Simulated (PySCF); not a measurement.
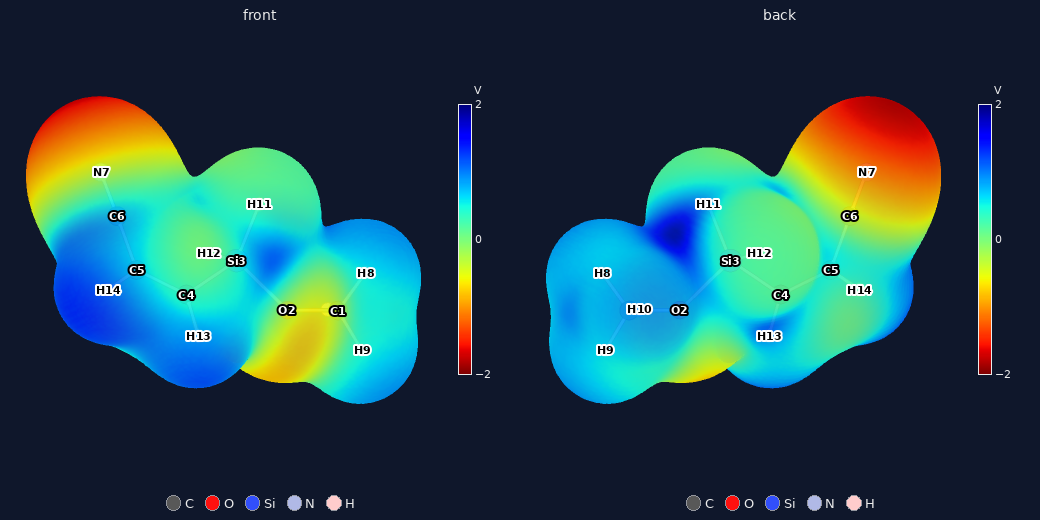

*C4H7NOSi (SMILES CO[SiH2]/C=C\C#N). The electrostatic potential painted on the density surface at 0.002 e/bohr³, seen from the front and from behind; red is negative and blue positive.*

Geometry: GFN2-xTB.

All numbers below come from CAM-B3LYP/def2-SVPD, SCF density, gas phase in PySCF 2.14.0.

Input

```
{"job": {"kind": "uv", "xc": "CAM-B3LYP", "basis": "def2-SVPD", "nstates": 8, "ntriplets": 3}, "charge": 0, "multiplicity": 1}
C      2.780842    -0.416516    -0.044337
O      1.408031    -0.646635     0.023224
Si     0.205186     0.405392    -0.254677
C     -1.266397    -0.722955     0.056606
C     -2.532656    -0.319440    -0.049031
C     -2.875515     0.997972    -0.403130
N     -3.174484     2.067920    -0.690116
H      3.079417     0.359669     0.663834
H      3.293935    -1.346564     0.202630
H      3.071867    -0.099658    -1.048262
H      0.239390     1.534833     0.679113
H      0.231040     0.912562    -1.629777
H     -1.082868    -1.752496     0.335338
H     -3.378466    -0.974556     0.131441
```

Run with:

```sh
OMP_NUM_THREADS=1 python probes_run.py task.json out
```

Question: Which sites attract a positive test charge, and which a negative one?

Answer: A positive charge is drawn to the negative regions and a negative charge to the positive ones. The most negative region (about −1.8 V) lies over N7, the most positive (about +1.7 V) over Si3. N7 is a likely acceptor of a hydrogen bond.

Question: What dipole moment does the calculation give?

Answer: Its dipole moment is 3.80 D.

Time and hardware: the TDDFT CAM-B3LYP/def2-SVPD run behind this (14 atoms in its input) took 31 s of wall time on one thread of Intel Xeon 6975P-C, with a peak memory of 0.92 GiB. The host was shared, so the time is rough.
